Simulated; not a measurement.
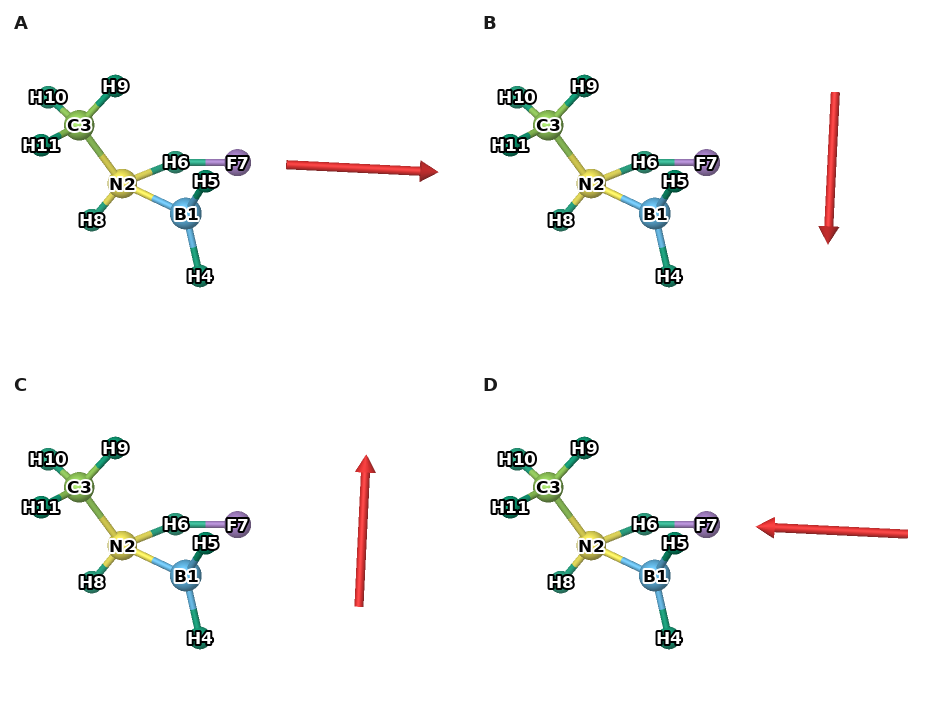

The same molecule four times, each with an arrow. Geometry: start. Level of theory: RKS PBE0-D4/def2-SVP.

### Which arrow points along the dipole moment, from the negative to the positive end?

D. The dipole moment is 4.34 D; it points from the side of F7 to the side of H11 (the outermost atoms at the two ends).

Run time: the PBE0-D4/def2-SVP run behind this (11 atoms in its input) took 1.8 min of wall time on 4 threads of Intel Xeon at 2.5 GHz. The host was shared, and the program was a development build.
